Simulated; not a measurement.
# Random alloy of the bcc W-Ti line, x = 0.5 (64 atoms): geometry optimisation, part 2 of 2

Wanted: the relaxed structure of random alloy of the bcc W-Ti line, x = 0.5 (64 atoms) and its electronic structure.

Kohn-Sham DFT, PBE, PAW (set soft_2), plane waves.

The cell: 32 Ti and 32 W. The host structure and its lattice constant were typed by rule, without a check against the phase diagram. Spin–orbit coupling is left out.

So far. Step 3 (Cell and atoms relaxed): The relaxation changed the energy by -29.0 meV/atom, and atoms moved by 0.08 Å r.m.s., 0.22 Å at most.

### 5. Single point at the relaxed geometry

One more single point at the end of the walk gives the fuller output and checks the residual forces.

File input.yaml:

```yaml
crystal:
  lattice:
    - [12.76749, 0.00036, 0.01583]
    - [0.00036, 12.78277, 0.00992]
    - [0.00791, 0.00496, 6.41369]
  atoms:
    - { symbol: Ti, position: [0.99537, 0.00068, 0.99437] }
    - { symbol: Ti, position: [0.12826, 0.12398, 0.24694] }
    - { symbol: W, position: [0.00359, 0.9938, 0.49892] }
    - { symbol: Ti, position: [0.13262, 0.12632, 0.75122] }
    [... 54 atom lines left out ...]
    - { symbol: Ti, position: [0.74666, 0.49803, 0.50054] }
    - { symbol: Ti, position: [0.87471, 0.62969, 0.75187] }
    - { symbol: W, position: [0.74812, 0.75183, 0.00475] }
    - { symbol: W, position: [0.8761, 0.8711, 0.24931] }
    - { symbol: W, position: [0.74908, 0.7499, 0.49345] }
    - { symbol: Ti, position: [0.87268, 0.8706, 0.74497] }
kpoints:
  mp_grid: { grid: [2, 2, 3] }
hamiltonian:
  xc: pbe
scf:
  occupations: { method: fermi_dirac, width: 0.1 }
output:
  forces: true
  stress: true
  populations: true
  dos:
    method: { smearing: { sigma: 0.08 } }
    de: 0.05
    projected: { site_lists: { Ti: [Ti], W: [W] } }
  eigenvalues: true
  write_density: true
  write_potential: true
  volumetric_format: npy
```

Launch:

```bash
$ dft run input.yaml --threads 8 --pin off --max-ram 15872MiB --backend cpu --events-out ev --progress --plain --runs-dir out
```

Numbers of over 12 decimals in the logs are rounded to 6 here.

Log:

```text
[...]
Crystal: 64 atoms, lattice volume = 1046.737 Å³
Basis set: ecut = 420 eV, 20421 PW (Γ), exchange–correlation on 180×180×90 points (8 copies of the dense FFT grid, shifted against one another)
Bands: 500, of which v1, the nominal top of the filled ones, is band 416 counted from 1 (415 counted from 0)
Symmetry: 1 space group operations
[...]
k-points: 8 of 12 (time reversal used)
[...]
SCF iter   1: F=—  HF=-412305.764962 eV  |F-HF|=—  |Δ(HF+E_count)|=         —  Δρ=8.78e-3  dr2=2.91e0  ethr=1.77e-3  ⟨swp⟩=6.8  Hψ=16389  notcnv=0
[...]
SCF iter   8: F=-412305.555029 eV  HF=-412305.555029 eV  |F-HF|=8.61e-9  |Δ(HF+E_count)|=   1.65e-8  Δρ=8.09e-7  dr2=1.08e-8  ethr=1.20e-11  ⟨swp⟩=13.1  Hψ=23090  notcnv=0
SCF 1 converged in 8 iterations: F = -412305.555029 eV  dr2 = 1.08e-8
[...]
SCF converged after 8 iterations
Free energy (F): -412305.555029 eV
[...]
Internal energy: -412302.960138 eV  (E = F + TS)
E sigma→0 (E₀):  -412304.257583 eV
Entropy (-TS):   -2.594892 eV (-40.545 meV/atom)
Fermi energy:    17.568335 eV
[...]
--- Forces (eV/Å), atoms counted from 1 ---
  atom   1  Ti    -0.00333270    -0.00049449    -0.00199211
  atom   2  Ti     0.00044921    -0.00515224     0.00412409
  atom   3  W     -0.00237656    -0.00046886    -0.00294483
  atom   4  Ti     0.00223538     0.00461184     0.00318058
  atom   5  Ti    -0.00311342    -0.00447317     0.00020294
  atom   6  W      0.00915364     0.00102964    -0.00061770
  atom   7  Ti     0.00171973    -0.00325307     0.00340152
  atom   8  Ti    -0.00002028    -0.00049928     0.00002860
  atom   9  W      0.00086211     0.00008377    -0.00243638
  atom  10  W      0.00572384     0.00244461     0.00028814
  atom  11  W     -0.00198016    -0.00240657     0.00241385
  atom  12  Ti    -0.00039493     0.00063712    -0.00331550
  atom  13  W     -0.00617495     0.00289453     0.00206356
  atom  14  Ti    -0.00528391     0.00376434    -0.00166331
[...]
atom  63  W      0.00286531     0.00207869    -0.00046102
  atom  64  Ti     0.00277125     0.00087865    -0.00292061
  max |Σ_I F_I| component: 2.11e-5 eV/Å
--- Stress (GPa, compression-positive) ---
        0.005752      -0.003037      -0.000325
       -0.003037      -0.004122       0.003812
       -0.000325       0.003812       0.007321
  P = ⅓ Tr σ = 0.0030 GPa (0.030 kbar)
--- Band table (eV; the first three rows and the last of 8) ---
[...]
--- Löwdin populations: 64 sites ---
  site symbol       q [e]
     0     Ti     11.7706
     1     Ti     11.7620
     2      W     14.1242
[...]
63     Ti     11.7482
  spilling = 0.009133 (of n_electrons = 832.000000)
```

It took 3.1 min on 8 threads of Arm Neoverse V2, shared host; peak memory 9.2 GiB.

The run gave:

* free energy: -412305.5550 eV
* free energy per atom: -6442.2743 eV/atom
* SCF cycles: 8
* pressure: 0.002984 GPa
* r.m.s. force component: 0.00314 eV/Å
* longest force: 0.01022 eV/Å
* Fermi energy: 17.57 eV
* levels partly filled by over 2 per cent: 247
* spilling of the projection: 0.009133

Density of states as counts of states in windows of 1 eV (from the Fermi level), total and the larger projections:

```csv
from (eV),to (eV),total,W d,Ti d,W s,Ti s
-14,-8,0.0,0.0,0.0,0.0,0.0
-8,-7,1.7,0.0,0.0,1.1,0.6
-7,-6,4.9,0.2,0.1,3.0,1.5
-6,-5,9.2,1.1,0.3,5.0,2.4
-5,-4,23.7,9.6,2.3,7.2,4.1
-4,-3,50.8,29.7,7.7,5.2,7.2
-3,-2,57.8,36.3,13.8,1.9,4.6
-2,-1,80.6,49.1,25.2,1.6,2.2
-1,0,89.9,35.0,43.5,2.6,3.4
0,1,55.8,13.7,33.6,1.5,2.0
1,2,45.3,14.6,27.9,0.4,0.4
```

The stored curve holds about 318 of the 832 electrons; the rest, give or take the few that broadening carries across the Fermi level, lie in deeper levels below its range.

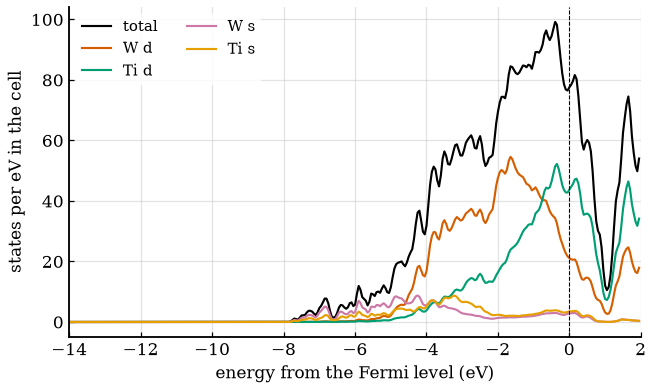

Total and projected density of states, with the broadening of the input.

The levels nearest the highest filled one (over half full), pooled over k-points and spins:

```csv
level less the highest filled one (eV),occupation
-0.0148,1.10
-0.0128,1.09
-0.0101,1.07
-0.0059,1.05
-0.0047,1.04
0,1.02
0.0057,0.994
0.0073,0.986
0.0074,0.985
0.0114,0.965
0.0126,0.959
0.017,0.937
```

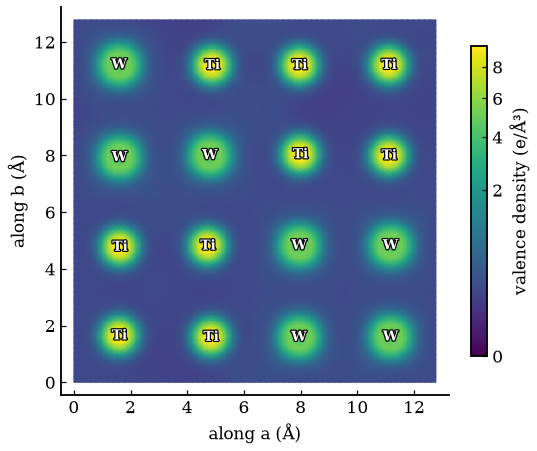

Valence density in the ab plane at fractional z = 0.001, with atoms of Ti and W within 0.2 Å of it. It is the smooth field of the valence electrons, not physical close to the nuclei. The map starts off the cell's origin, so that atoms lie inside it. The colour scale is stretched toward low values.

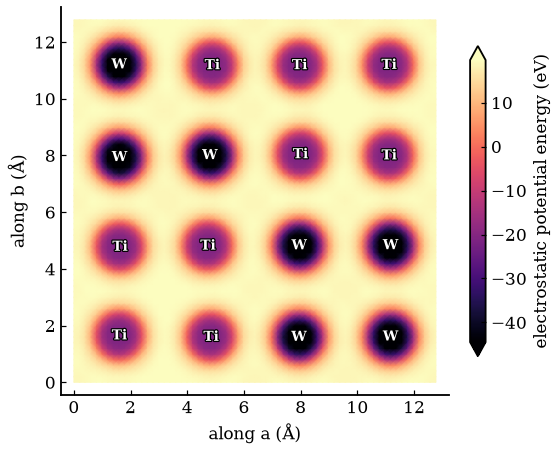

Electrostatic potential energy in the ab plane at fractional z = 0.001, with atoms of Ti and W within 0.2 Å of it. With pseudopotentials it is smooth inside the atoms' cores, unlike the true potential. The map starts off the cell's origin, so that atoms lie inside it.

Within 0.4 eV of the Fermi level the largest share is Ti d (61 % of the projected weight).

The surroundings of Ti28, picked at random, nearest first, numbered as they follow in the input and with coordinates relative to it.

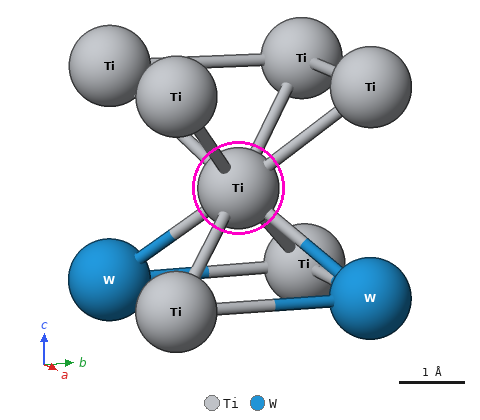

The atoms of the table, within 2.9 Å (arrows a, b, c point along x, y, z); some may hide others; the central atom is ringed.

```csv
atom,x,y,z,distance (Å)
Ti28,0.00,0.00,0.00,0.00
W47,1.53,1.61,-1.57,2.73
W27,-1.63,-1.53,-1.60,2.75
Ti31,-1.62,1.65,-1.53,2.78
Ti43,1.64,-1.59,-1.59,2.78
Ti45,1.50,1.64,1.72,2.81
Ti29,-1.60,1.60,1.70,2.83
Ti25,-1.62,-1.53,1.74,2.83
Ti41,1.61,-1.58,1.77,2.87
```

### 6. K-mesh 2×2×5

A denser mesh tests the sampling of the Brillouin zone.

Changes to input.yaml since step 5:

```diff
@@ -8,3 +8,3 @@
 kpoints:
-  mp_grid: { grid: [2, 2, 3] }
+  mp_grid: { grid: [2, 2, 5] }
 hamiltonian:
@@ -22,4 +22 @@
   eigenvalues: true
-  write_density: true
-  write_potential: true
-  volumetric_format: npy
```

Log:

```text
[...]
Crystal: 64 atoms, lattice volume = 1046.737 Å³
Basis set: ecut = 420 eV, 20421 PW (Γ), exchange–correlation on 180×180×90 points (8 copies of the dense FFT grid, shifted against one another)
Bands: 500, of which v1, the nominal top of the filled ones, is band 416 counted from 1 (415 counted from 0)
Symmetry: 1 space group operations
[...]
k-points: 12 of 20 (time reversal used)
[...]
SCF iter   1: F=—  HF=-412305.738505 eV  |F-HF|=—  |Δ(HF+E_count)|=         —  Δρ=8.79e-3  dr2=2.94e0  ethr=1.77e-3  ⟨swp⟩=7.1  Hψ=24620  notcnv=0
[...]
SCF iter   7: F=—  HF=-412305.533450 eV  |F-HF|=—  |Δ(HF+E_count)|=   4.34e-7  Δρ=3.29e-6  dr2=1.50e-7  ethr=4.22e-10  ⟨swp⟩=2.0  Hψ=7408  notcnv=0
SCF iter   8: F=-412305.533450 eV  HF=-412305.533450 eV  |F-HF|=8.79e-9  |Δ(HF+E_count)|=   1.24e-8  Δρ=8.08e-7  dr2=1.08e-8  ethr=1.20e-11  ⟨swp⟩=9.6  Hψ=19102  notcnv=0
SCF 1 converged in 8 iterations: F = -412305.533450 eV  dr2 = 1.08e-8
[...]
SCF converged after 8 iterations
Free energy (F): -412305.533450 eV
[...]
Internal energy: -412302.906065 eV  (E = F + TS)
E sigma→0 (E₀):  -412304.219757 eV
Entropy (-TS):   -2.627385 eV (-41.053 meV/atom)
Fermi energy:    17.566877 eV
[...]
Σ components = -412305.533450   (vs F -412305.533450, Δ=0.00e0)
--- Forces (eV/Å), atoms counted from 1 ---
  atom   1  Ti     0.01735429    -0.01291349     0.00767681
  atom   2  Ti    -0.00388884    -0.00626899     0.00820889
  atom   3  W      0.00920352    -0.01582214    -0.01326793
  atom   4  Ti     0.00350969    -0.00488363     0.00380089
[...]
atom  64  Ti    -0.00759467    -0.01933516     0.00278229
  max |Σ_I F_I| component: 2.62e-5 eV/Å
--- Stress (GPa, compression-positive) ---
        0.099106       0.007577      -0.005049
        0.007577       0.067958      -0.002909
       -0.005049      -0.002909      -0.166198
  P = ⅓ Tr σ = 0.0003 GPa (0.003 kbar)
--- Band table (eV; the first three rows and the last of 12) ---
[...]
--- Löwdin populations: 64 sites ---
  site symbol       q [e]
     0     Ti     11.7694
     1     Ti     11.7639
     2      W     14.1236
[...]
63     Ti     11.7490
  spilling = 0.009092 (of n_electrons = 832.000000)
```

It took 4.8 min on 8 threads; peak memory 10 GiB.

Geometry and reference: those of the single point at the relaxed geometry.

Forces differ from those of the single point at the relaxed geometry by 11 meV/Å r.m.s.; the energy by +0.34 meV/atom. It took 4.8 min and 8 cycles; the reference's time can't be set against it, since the two runs asked for unlike analyses.

### 7. What came out

```
energy change in the relaxation : -29.04 meV/atom
r.m.s. displacement             : 0.08 Å
largest displacement            : 0.224 Å
free energy per atom            : -6442.2743 eV/atom
density                         : 11.76 g/cm³
pressure                        : 0.002984 GPa
r.m.s. force component          : 0.00314 eV/Å
wall time of the 4 DFT runs     : 23 min
```

In words: Relaxation lowers the energy by 29.0 meV/atom and moves atoms by 0.08 Å r.m.s.; the r.m.s. force component goes from 0.39 to 0.0031 eV/Å. Displacements are taken in the final cell, so they leave out its strain. The cell shrank by 1.8 % in volume. First to last step the energy falls by 1.859 eV, across changes of basis; the largest move, 0.22 Å, is that of Ti52. 247 levels are partly filled, by over 2 % (on the run's k-points), as in a metal.

[Logs are printed without paths, hosts, clocks, repeated set-up lines and the standing remarks that a program may print on its own settings, such as how far it seeks lower states.]

[Hosts, paths, dates, database ids (printed as entryN), source tags and the programs' standing remarks are cut or masked in the printed files.]
